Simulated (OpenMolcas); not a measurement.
# One shape, several levels: BSiH5O (SMILES OB[SiH3])

Wanted: a comparison of 6 runs (HF/3-21G, B3LYP/6-31G*, B2PLYP/6-31+G*, PBE0/def2-SVP, MP2/6-31G**) of BSiH5O. 

Program for the calculation: OpenMolcas 26.06.

2 further runs of the same task are left out: 1 that didn't finish, 1 set aside as unsound or not needed.

**1. The molecule**

The species is BSiH5O (8 atoms), meant as a singlet with charge 0. As SMILES, `OB[SiH3]`. Geometry: relaxed at GFN2-xTB. This is one conformer, not always the lowest.

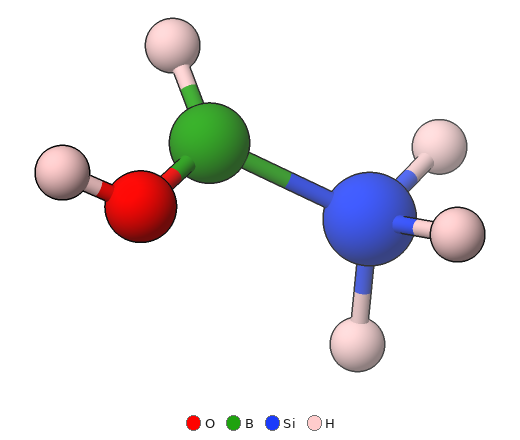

Viewed from a chosen angle; oxygen red, boron green, silicon blue, hydrogen pink.

**2. Energy and forces at HF/3-21G (run 1)**

calc.input

```
* BH5OSi Hartree-Fock

&GATEWAY
  BasLib
  $CurrDir
  Coord
  8
  angstrom
  O       -1.542120       0.468240      -0.735970
  B       -0.222370       0.600970      -0.597350
  Si       0.656630      -0.611600       0.686170
  H       -2.007610       1.042480      -1.347500
  H        0.352830       1.427390      -1.231120
  H        0.187700      -0.440460       2.070560
  H        2.117150      -0.448220       0.763910
  H        0.457790      -2.038800       0.391300
  Basis
  3-21G
  Group
  NoSym

&SEWARD

&SCF
  Thresholds
  1e-10 1e-07 1e-07 1e-05
  PrOrbitals
  1 2

&ALASKA
```

The basis set 3-21G is read from a file made from the Basis Set Exchange's data (not shown).

Launch:

```console
$ export MOLCAS_MEM=1860
$ pymolcas calc.input > calc.log
```

Output:

```text
--- Start Module: gateway ---
[...]
--- Stop Module: gateway /rc=_RC_ALL_IS_WELL_ ---
[...]
      Basis functions           41
[...]
--- Start Module: scf ---
[...]
       Convergence after  12 Iterations
[...]
::    Total SCF energy                               -389.3000406259
[...]
      Total spin, S                                     0.0000000000
[...]
      Total electronic charge=   32.000000
      Total            charge=   -0.000000
[...]
      Dipole Moment (debye):
      Origin of the operator (angstrom)=   -0.1271   -0.0577    0.0250
                   X= -1.1681E+00               Y=  1.7516E+00               Z= -1.8279E+00           Total=  2.7881E+00
      Quadrupole Moment (debye*angstrom):
[...]
--- Stop Module: scf /rc=_RC_ALL_IS_WELL_ ---
--- Start Module: alaska ---
[...]
 *              Molecular gradients               *
 **************************************************
  Irreducible representation: a
 ------------------------------------------------------------------------------------------
                              X                       Y                       Z
 ------------------------------------------------------------------------------------------
  O1                3.66377577505581E-02    5.04032538520294E-03    2.75203262404000E-03
  B2               -2.69754604635226E-02   -1.19250471506129E-02    5.27855569969615E-03
  SI3              -1.26349881123828E-02    1.01955199173682E-02   -1.17030370188504E-02
  H4                5.61035610178684E-03   -2.64926810003896E-03    3.51523848902247E-03
  H5               -3.67323159966104E-03   -1.30955759503548E-03    5.86917758420569E-04
  H6                5.96925405030890E-03   -4.00064454174041E-03   -7.30071454505987E-03
  H7               -9.10636465266457E-03   -3.36598855587672E-03    1.60022237395152E-03
  H8                4.17267692561557E-03    8.01466064076450E-03    5.27078461876446E-03
[...]
--- Stop Module: alaska /rc=_RC_ALL_IS_WELL_ ---
[...]
```

Run time: 2.7 s. Hardware: 1 thread of Intel Xeon Platinum 8259CL at 2.50GHz (Skylake/Cascade Lake), shared host; peak memory 0.38 GiB.

**3. Energy and forces at B3LYP/6-31G(d) (spherical functions) (run 2)**

mol.input

```
>>> EXPORT MOLCAS_PRINT=2
&gateway
baslib=$CurrDir
coord
8
angstrom
O       -1.542120       0.468240      -0.735970
B       -0.222370       0.600970      -0.597350
Si       0.656630      -0.611600       0.686170
H       -2.007610       1.042480      -1.347500
H        0.352830       1.427390      -1.231120
H        0.187700      -0.440460       2.070560
H        2.117150      -0.448220       0.763910
H        0.457790      -2.038800       0.391300
basis=6-31Gs
group=NoSym
&seward
gridinput
Grid=UltraFine
End of Grid
&scf
ksdft=B3LYP
thresholds=1e-10 1e-07 1e-07 1e-05
prorbitals=0
&alaska
```

The basis set 6-31G* is read from a file made from the Basis Set Exchange's data (not shown).

Launch:

```console
$ export MOLCAS_MEM=1860
$ pymolcas mol.input > mol.log
```

Output:

```text
--- Start Module: gateway ---
[...]
--- Stop Module: gateway /rc=_RC_ALL_IS_WELL_ ---
[...]
      Basis functions           56
[...]
--- Start Module: scf ---
[...]
       Convergence after  13 Iterations
[...]
::    Total KS-DFT energy                            -392.5882303652
[...]
      Total spin, S                                     0.0000000000
[...]
      Total electronic charge=   32.000000
      Total            charge=   -0.000000
[...]
      Dipole Moment (debye):
      Origin of the operator (angstrom)=   -0.1271   -0.0577    0.0250
                   X= -1.3541E+00               Y=  1.5075E+00               Z= -1.6427E+00           Total=  2.6086E+00
      Quadrupole Moment (debye*angstrom):
[...]
--- Stop Module: scf /rc=_RC_ALL_IS_WELL_ ---
[...]
--- Start Module: alaska ---
[...]
 *              Molecular gradients               *
 **************************************************
  Irreducible representation: a
 ------------------------------------------------------------------------------------------
                              X                       Y                       Z
 ------------------------------------------------------------------------------------------
  O1                1.96904473933461E-02    1.35585463621668E-02   -8.23513333991488E-03
  B2               -5.11210620598668E-03   -1.13824918071264E-02    9.04570229297352E-03
  SI3              -1.05503061879855E-02    9.86749187091363E-03   -1.09619672619754E-02
  H4               -7.51930281093660E-04   -8.47810316820308E-03    7.52664166494688E-03
  H5               -4.19925299837898E-03   -4.91768241010115E-03    3.72683642090266E-03
  H6                5.14552890042108E-03   -3.18630472812695E-03   -6.90528937913504E-03
  H7               -7.78069228088585E-03   -3.06021013983490E-03    1.53886544173920E-03
  H8                3.55831166057807E-03    7.59875402030241E-03    4.26434416045129E-03
[...]
--- Stop Module: alaska /rc=_RC_ALL_IS_WELL_ ---
[...]
```

It took 23 s on 1 thread of Intel Xeon Platinum 8259CL at 2.50GHz (Skylake/Cascade Lake), shared host; peak memory 0.39 GiB.

Runs 3 to 5 aren't shown in full; the table further down has their settings and results.

**4. A single-point energy at MP2/6-31G(d,p) (spherical functions) (run 6)**

test.inp

```
&GATEWAY
  BasLib
  $CurrDir
  Coord
  8
  angstrom
  O       -1.542120       0.468240      -0.735970
  B       -0.222370       0.600970      -0.597350
  Si       0.656630      -0.611600       0.686170
  H       -2.007610       1.042480      -1.347500
  H        0.352830       1.427390      -1.231120
  H        0.187700      -0.440460       2.070560
  H        2.117150      -0.448220       0.763910
  H        0.457790      -2.038800       0.391300
  Basis
  6-31Gss
  Group
  NoSym

&SEWARD

&SCF
  Thresholds
  1e-10 1e-07 1e-07 1e-05
  PrOrbitals
  1 2

&MBPT2
  Frozen
  7
```

The basis set 6-31G** is read from a file made from the Basis Set Exchange's data (not shown).

Launch:

```console
$ export MOLCAS_MEM=1860
$ pymolcas test.inp > test.log
```

Output:

```text
--- Start Module: gateway ---
[...]
--- Stop Module: gateway /rc=_RC_ALL_IS_WELL_ ---
[...]
      Basis functions           71
[...]
--- Start Module: scf ---
[...]
       Convergence after  12 Iterations
[...]
::    Total SCF energy                               -391.3980950480
[...]
      Total spin, S                                     0.0000000000
[...]
      Total electronic charge=   32.000000
      Total            charge=   -0.000000
[...]
      Dipole Moment (debye):
      Origin of the operator (angstrom)=   -0.1271   -0.0577    0.0250
                   X= -1.0712E+00               Y=  1.6237E+00               Z= -1.6984E+00           Total=  2.5823E+00
      Quadrupole Moment (debye*angstrom):
[...]
--- Stop Module: scf /rc=_RC_ALL_IS_WELL_ ---
[...]
--- Start Module: mbpt2 ---
[...]
WARNING!
Default frozen orbitals as non valence orbitals is overwritten by user input.
Default values:   4
[...]
       Reference weight ( Cref**2 )         =        0.89332
::    Total MBPT2 energy                             -391.7590935516
[...]
      Total MBPT2 calculations                           0.15      0.18
--- Stop Module: mbpt2 /rc=_RC_ALL_IS_WELL_ ---
[...]
```

It took 5.1 s on 1 thread of Intel Xeon Platinum 8259CL at 2.50GHz (Skylake/Cascade Lake), shared host; peak memory 0.42 GiB.

**5. The series**

| run | level | integration grid | Cartesian functions | energy (Eh) | dipole moment (D) of the reference | HOMO energy (eV) | LUMO energy (eV) | wall time |
| --- | --- | --- | --- | --- | --- | --- | --- | --- |
| 1 | HF/3-21G | – | no | -389.300041 | 2.79 | -11.01 | 2.83 | 2.7 s |
| 2 | B3LYP/6-31G* (spherical functions) | UltraFine | no | -392.588230 | 2.61 | -7.61 | -0.99 | 23 s |
| 3 | B3LYP/6-31G* (Cartesian functions) | UltraFine | yes | -392.591786 | 2.61 | -7.61 | -0.99 | 25 s |
| 4 | B2PLYP/6-31+G* (spherical functions) | UltraFine | no | -392.323707 | 2.60 | -9.23 | 0.05 | 21 s |
| 5 | PBE0/def2-SVP | UltraFine | no | -392.175021 | 2.62 | -7.93 | -1.05 | 27 s |
| 6 | MP2/6-31G** (spherical functions) | – | no | -391.759094 | 2.58 | -11.04 | 2.78 | 5.1 s |

**6. What came out**

| quantity | value |
| --- | --- |
| run 6: total energy | -391.75909 Eh |
| run 6: dipole moment (mean-field density) | 2.58 D |
| run 6: HOMO energy (Hartree–Fock orbitals) | -11.04 eV |
| run 6: LUMO energy (Hartree–Fock orbitals) | 2.78 eV |
| run 6: HOMO–LUMO gap (Hartree–Fock orbitals) | 13.82 eV |
| run 6: correlation energy (7 core orbitals frozen) | -361.0 mEh |

**Reading.** Over runs 1, 2, 3, 4, 5 the dipole moment (its size) runs from 2.60 D (B2PLYP/6-31+G*) to 2.79 D (HF/3-21G). The two ends differ in method and basis. A double hybrid's value is that of its SCF part. Over runs 1, 2, 3, 4, 5 the HOMO–LUMO gap runs from 6.62 eV (B3LYP/6-31G*) to 13.83 eV (HF/3-21G). For B2PLYP the log adds the whole second-order term; the table takes 0.27 of it, as the functional is defined. Totals of different functionals can't be ranked against each other. All runs together took 1.7 min, the longest 27 s.
